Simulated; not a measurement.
## Run report: CH$_{7}$FOSi, geometry relaxation (part 4 of 4)

CH$_{7}$FOSi; RKS PBE0-D4/def2-TZVP. The geometry is a transition state displaced along its imaginary mode. The reaction was set up to form Si1–F7 and O2–H6 and to break Si1–O2 and H6–F7 (atoms counted from 1 in the order of the input); sticks are drawn by distance alone.

Geometry of the input (Å):
```
Si -0.2482  0.3249  -0.6851
O  0.9695  1.0528  0.7036
H  0.3284  -0.4723  -1.8000
H  -1.5935  0.9446  -0.7128
C  -0.6205  -1.1554  0.5272
H  1.2593  1.6050  0.1007
F  0.4145  1.7028  -1.3944
H  1.6973  0.4910  0.9947
H  0.2267  -1.8234  0.7460
H  -1.3671  -1.7984  0.0297
H  -1.0664  -0.8714  1.4904
```

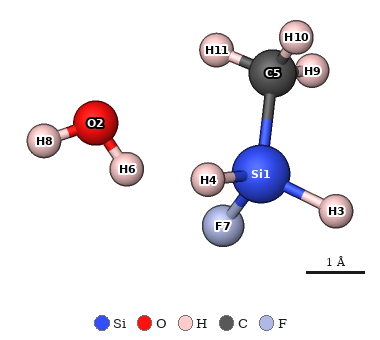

**Figure 1.** The geometry at step 52 of the log (ball-and-stick view, seen at a tilt; atoms are numbered from 1 in the order of the input).

### Trajectory as extended XYZ, continued
```
11
Properties=species:S:1:pos:R:3:forces:R:3 step=45 energy=-13788.12303 accepted=F
Si   -0.6334    0.0423   -1.1417    0.0326   0.0641   0.0186
O     1.4584    1.1176    1.5720    0.1793   1.3931   0.6077
H    -0.9187   -0.5438   -2.4786    0.0137   0.0210   0.0461
H    -1.6044    1.1301   -0.8505    0.0312  -0.0412  -0.0190
C    -0.5828   -1.2288    0.1990    0.0209  -0.0062   0.0155
H     1.5925    1.1666    0.6200    0.0109   0.0667  -0.0129
F     0.8216    0.7461   -1.2562   -0.0580  -0.0314  -0.0108
H     1.5906    2.0420    1.9074   -0.1982  -1.4590  -0.6015
H     0.1374   -2.0170   -0.0349   -0.0291  -0.0009  -0.0037
H    -1.5690   -1.6875    0.3161    0.0136  -0.0115   0.0024
H    -0.2921   -0.7677    1.1471   -0.0169   0.0054  -0.0423
11
Properties=species:S:1:pos:R:3:forces:R:3 step=46 energy=-13788.15033
Si   -0.6406    0.0394   -1.1480    0.0053   0.0146   0.0100
O     1.4069    1.1417    1.5716    0.0098   0.0138   0.0058
H    -0.8855   -0.5633   -2.4831    0.0015   0.0044   0.0068
H    -1.6422    1.1028   -0.8859    0.0069  -0.0076  -0.0024
C    -0.5840   -1.2220    0.2010    0.0088   0.0017   0.0064
H     1.5476    1.1976    0.6207   -0.0030   0.0057   0.0082
F     0.7979    0.7755   -1.2447   -0.0057  -0.0082  -0.0056
H     1.7255    1.9736    1.9280   -0.0112  -0.0178  -0.0158
H     0.1494   -2.0011   -0.0193   -0.0070  -0.0044  -0.0039
H    -1.5632   -1.6961    0.3122    0.0006  -0.0044   0.0005
H    -0.3116   -0.7482    1.1473   -0.0059   0.0020  -0.0100
11
Properties=species:S:1:pos:R:3:forces:R:3 step=47 energy=-13788.15053
Si   -0.6247    0.0422   -1.1341    0.0292   0.0318   0.0000
O     1.3910    1.1579    1.5591    0.0526   0.1391   0.0133
H    -0.9130   -0.5387   -2.4715    0.0069   0.0161   0.0258
H    -1.5897    1.1335   -0.8419    0.0287  -0.0285  -0.0076
C    -0.5819   -1.2379    0.1984    0.0225  -0.0349   0.0092
H     1.5592    1.2019    0.6106   -0.0078   0.0209   0.0856
F     0.8355    0.7349   -1.2511   -0.0555  -0.0250  -0.0059
H     1.6531    2.0145    1.9111   -0.0484  -0.1602  -0.0974
H     0.1251   -2.0362   -0.0452   -0.0275   0.0371   0.0076
H    -1.5723   -1.6878    0.3173    0.0151   0.0131   0.0050
H    -0.2822   -0.7843    1.1472   -0.0158  -0.0095  -0.0356
11
Properties=species:S:1:pos:R:3:forces:R:3 step=48 energy=-13788.15117
Si   -0.6244    0.0432   -1.1332    0.0282   0.0173  -0.0017
O     1.4051    1.1502    1.5603    0.0111   0.0268  -0.0221
H    -0.9127   -0.5365   -2.4704    0.0027   0.0100   0.0148
H    -1.5886    1.1339   -0.8410    0.0175  -0.0151  -0.0020
C    -0.5816   -1.2371    0.1988    0.0124  -0.0219   0.0050
H     1.5630    1.1980    0.6107   -0.0044   0.0094   0.0562
F     0.8353    0.7356   -1.2509   -0.0407  -0.0163  -0.0035
H     1.6327    2.0168    1.9045   -0.0096  -0.0359  -0.0330
H     0.1245   -2.0353   -0.0449   -0.0169   0.0229   0.0044
H    -1.5722   -1.6857    0.3192    0.0088   0.0078   0.0028
H    -0.2812   -0.7830    1.1467   -0.0088  -0.0050  -0.0211
11
Properties=species:S:1:pos:R:3:forces:R:3 step=49 energy=-13788.15156
Si   -0.6178    0.0455   -1.1275    0.0128   0.0182   0.0018
O     1.3891    1.1577    1.5617    0.0073  -0.0159  -0.0365
H    -0.9220   -0.5220   -2.4653   -0.0006  -0.0009   0.0006
H    -1.5678    1.1432   -0.8214    0.0015  -0.0010   0.0010
C    -0.5785   -1.2419    0.1973    0.0050  -0.0089  -0.0051
H     1.5709    1.1754    0.6156   -0.0091   0.0120   0.0434
F     0.8466    0.7246   -1.2534   -0.0130  -0.0150  -0.0020
H     1.6020    2.0369    1.8800   -0.0002   0.0076  -0.0057
H     0.1178   -2.0450   -0.0546   -0.0032   0.0000   0.0010
H    -1.5725   -1.6806    0.3236    0.0034   0.0026   0.0007
H    -0.2677   -0.7937    1.1439   -0.0039   0.0014   0.0010
11
Properties=species:S:1:pos:R:3:forces:R:3 step=50 energy=-13788.15191
Si   -0.6060    0.0475   -1.1183    0.0076   0.0056  -0.0017
O     1.3862    1.1652    1.5589    0.0270   0.1027  -0.0162
H    -0.9409   -0.5019   -2.4563   -0.0028   0.0019  -0.0006
H    -1.5280    1.1620   -0.7882    0.0003   0.0004  -0.0012
C    -0.5762   -1.2524    0.1944   -0.0021  -0.0001  -0.0031
H     1.5769    1.1725    0.6140   -0.0066   0.0106   0.0580
F     0.8704    0.6961   -1.2598   -0.0068  -0.0071   0.0020
H     1.5407    2.0660    1.8573   -0.0201  -0.1106  -0.0438
H     0.1013   -2.0668   -0.0716   -0.0012  -0.0023   0.0005
H    -1.5774   -1.6719    0.3292    0.0054   0.0004  -0.0006
H    -0.2471   -0.8162    1.1403   -0.0007  -0.0015   0.0067
11
Properties=species:S:1:pos:R:3:forces:R:3 step=51 energy=-13788.15211
Si   -0.6019    0.0485   -1.1139    0.0086   0.0086   0.0009
O     1.3871    1.1664    1.5537    0.0225   0.0978  -0.0069
H    -0.9470   -0.4929   -2.4527   -0.0006  -0.0014   0.0003
H    -1.5148    1.1684   -0.7772    0.0000   0.0009   0.0018
C    -0.5760   -1.2559    0.1944   -0.0052   0.0013  -0.0011
H     1.5900    1.1734    0.6116   -0.0105   0.0092   0.0504
F     0.8783    0.6871   -1.2596   -0.0051  -0.0070  -0.0048
H     1.5101    2.0732    1.8481   -0.0139  -0.1046  -0.0415
H     0.0955   -2.0737   -0.0762   -0.0005  -0.0030  -0.0001
H    -1.5794   -1.6696    0.3309    0.0043  -0.0014  -0.0016
H    -0.2417   -0.8247    1.1407    0.0006  -0.0005   0.0027
11
Properties=species:S:1:pos:R:3:forces:R:3 step=52 energy=-13788.15237
Si   -0.5958    0.0496   -1.1093    0.0057   0.0033  -0.0049
O     1.3837    1.1715    1.5504    0.0086   0.0575  -0.0026
H    -0.9571   -0.4837   -2.4474    0.0009   0.0017   0.0047
H    -1.4945    1.1782   -0.7622    0.0052  -0.0030   0.0017
C    -0.5750   -1.2607    0.1935   -0.0003   0.0011   0.0042
H     1.5933    1.1768    0.6102   -0.0042   0.0111   0.0345
F     0.8904    0.6720   -1.2644   -0.0096  -0.0048  -0.0005
H     1.4811    2.0823    1.8396   -0.0055  -0.0670  -0.0322
H     0.0876   -2.0838   -0.0838   -0.0030   0.0030  -0.0002
H    -1.5813   -1.6660    0.3333    0.0043   0.0003  -0.0011
H    -0.2322   -0.8363    1.1401   -0.0022  -0.0031  -0.0036
11
Properties=species:S:1:pos:R:3:forces:R:3 step=53 energy=-13788.15262
Si   -0.5806    0.0519   -1.0973    0.0105   0.0183   0.0013
O     1.3535    1.1886    1.5366    0.0069   0.0158  -0.0067
H    -0.9800   -0.4593   -2.4344    0.0075   0.0094   0.0189
H    -1.4442    1.2005   -0.7226    0.0167  -0.0209  -0.0089
C    -0.5723   -1.2728    0.1915    0.0116  -0.0104   0.0098
H     1.6066    1.1828    0.6072   -0.0092   0.0166   0.0343
F     0.9191    0.6366   -1.2731   -0.0297  -0.0120  -0.0035
H     1.4246    2.1037    1.8171    0.0008  -0.0319  -0.0270
H     0.0694   -2.1074   -0.1023   -0.0132   0.0187   0.0034
H    -1.5855   -1.6588    0.3379    0.0092   0.0037   0.0005
H    -0.2105   -0.8658    1.1392   -0.0112  -0.0074  -0.0221
11
Properties=species:S:1:pos:R:3:forces:R:3 step=54 energy=-13788.15274
Si   -0.5782    0.0526   -1.0949    0.0038   0.0022  -0.0032
O     1.3594    1.1887    1.5375    0.0017  -0.0020  -0.0158
H    -0.9829   -0.4546   -2.4313    0.0029   0.0047   0.0093
H    -1.4356    1.2038   -0.7174    0.0086  -0.0096  -0.0019
C    -0.5721   -1.2744    0.1914    0.0036  -0.0032   0.0021
H     1.6061    1.1834    0.6065   -0.0041   0.0116   0.0300
F     0.9228    0.6311   -1.2747   -0.0129  -0.0027   0.0014
H     1.4082    2.1072    1.8105    0.0023  -0.0096  -0.0159
H     0.0664   -2.1101   -0.1051   -0.0062   0.0100   0.0013
H    -1.5862   -1.6574    0.3387    0.0052   0.0023   0.0005
H    -0.2078   -0.8701    1.1388   -0.0050  -0.0037  -0.0080
11
Properties=species:S:1:pos:R:3:forces:R:3 step=55 energy=-13788.15284
Si   -0.5731    0.0541   -1.0896   -0.0004  -0.0024   0.0010
O     1.3540    1.1928    1.5344    0.0012   0.0200   0.0000
H    -0.9885   -0.4442   -2.4255   -0.0004  -0.0001   0.0001
H    -1.4191    1.2100   -0.7035   -0.0001   0.0001   0.0014
C    -0.5715   -1.2783    0.1909   -0.0021   0.0009  -0.0054
H     1.6131    1.1801    0.6071   -0.0023   0.0076   0.0151
F     0.9309    0.6214   -1.2755    0.0015   0.0003  -0.0006
H     1.3833    2.1161    1.7948    0.0010  -0.0273  -0.0154
H     0.0610   -2.1160   -0.1113   -0.0001   0.0001   0.0003
H    -1.5873   -1.6559    0.3395    0.0015   0.0005   0.0003
H    -0.2027   -0.8800    1.1386    0.0001   0.0002   0.0034
11
Properties=species:S:1:pos:R:3:forces:R:3 step=56 energy=-13788.15287
Si   -0.5684    0.0553   -1.0852    0.0015  -0.0025   0.0004
O     1.3503    1.1965    1.5314    0.0000   0.0361   0.0071
H    -0.9945   -0.4356   -2.4205   -0.0002   0.0009   0.0001
H    -1.4039    1.2161   -0.6909    0.0004   0.0001   0.0004
C    -0.5711   -1.2818    0.1904   -0.0011   0.0013  -0.0037
H     1.6185    1.1803    0.6069   -0.0011   0.0045   0.0087
F     0.9389    0.6116   -1.2772   -0.0014   0.0002  -0.0003
H     1.3607    2.1229    1.7830    0.0010  -0.0405  -0.0159
H     0.0558   -2.1220   -0.1167    0.0000   0.0003   0.0007
H    -1.5886   -1.6542    0.3401    0.0006   0.0001   0.0001
H    -0.1978   -0.8891    1.1387    0.0006  -0.0003   0.0023
11
Properties=species:S:1:pos:R:3:forces:R:3 step=57 energy=-13788.15288
Si   -0.5669    0.0557   -1.0838    0.0018   0.0016  -0.0005
O     1.3468    1.1981    1.5305    0.0001   0.0299   0.0077
H    -0.9965   -0.4325   -2.4190    0.0005   0.0002   0.0012
H    -1.3992    1.2180   -0.6869    0.0012  -0.0013   0.0002
C    -0.5707   -1.2829    0.1902    0.0006   0.0002  -0.0015
H     1.6202    1.1787    0.6077   -0.0005   0.0031   0.0039
F     0.9414    0.6089   -1.2779   -0.0034  -0.0015   0.0002
H     1.3552    2.1254    1.7783    0.0004  -0.0328  -0.0117
H     0.0546   -2.1238   -0.1183   -0.0007   0.0009   0.0007
H    -1.5887   -1.6537    0.3403    0.0007   0.0002   0.0001
H    -0.1961   -0.8920    1.1388   -0.0006  -0.0006  -0.0002
11
Properties=species:S:1:pos:R:3:forces:R:3 step=58 energy=-13788.15290
Si   -0.5647    0.0564   -1.0816    0.0045   0.0021   0.0000
O     1.3442    1.1999    1.5288    0.0004   0.0073   0.0013
H    -0.9992   -0.4283   -2.4166    0.0002   0.0012   0.0016
H    -1.3920    1.2209   -0.6806    0.0012  -0.0018  -0.0011
C    -0.5704   -1.2844    0.1900    0.0012  -0.0008   0.0021
H     1.6234    1.1787    0.6078   -0.0004  -0.0007   0.0000
F     0.9451    0.6044   -1.2787   -0.0051  -0.0017  -0.0002
H     1.3445    2.1280    1.7720   -0.0002  -0.0064  -0.0011
H     0.0524   -2.1264   -0.1206   -0.0011   0.0015   0.0002
H    -1.5892   -1.6530    0.3403    0.0003   0.0000  -0.0001
H    -0.1941   -0.8962    1.1391   -0.0011  -0.0006  -0.0027
11
Properties=species:S:1:pos:R:3:forces:R:3 step=59 energy=-13788.15290
Si   -0.5633    0.0566   -1.0804    0.0010   0.0014  -0.0014
O     1.3427    1.2013    1.5284    0.0005   0.0011  -0.0017
H    -1.0009   -0.4257   -2.4152    0.0003  -0.0003   0.0003
H    -1.3877    1.2224   -0.6775    0.0005  -0.0003   0.0003
C    -0.5702   -1.2854    0.1898    0.0005  -0.0003   0.0010
H     1.6238    1.1783    0.6080    0.0001  -0.0008   0.0004
F     0.9472    0.6017   -1.2795   -0.0019  -0.0008   0.0009
H     1.3395    2.1300    1.7688   -0.0004  -0.0003   0.0010
H     0.0511   -2.1280   -0.1220   -0.0002   0.0003  -0.0001
H    -1.5894   -1.6526    0.3405    0.0002   0.0002  -0.0001
H    -0.1927   -0.8987    1.1390   -0.0003  -0.0002  -0.0006
```

### Summary

```json
{"quantity": "outcome", "value": "converged"}
{"quantity": "total energy", "value": "−13788.1529 eV"}
{"quantity": "mean-field energy", "value": "−13788.0186 eV"}
{"quantity": "dispersion energy", "value": "−0.1343 eV"}
{"quantity": "SCF solution under orbital rotations", "value": "stable"}
{"quantity": "largest force (length of the vector) at the end", "value": "0.002 eV/Å"}
{"quantity": "dipole moment", "value": "0.94 D"}
{"quantity": "hardware", "value": "4 threads of Arm Neoverse V1, 23 GiB of memory available, shared host"}
{"quantity": "wall time", "value": "1.9 min (CPU time 7.2 min)"}
{"quantity": "peak memory", "value": "0.38 GiB"}
```
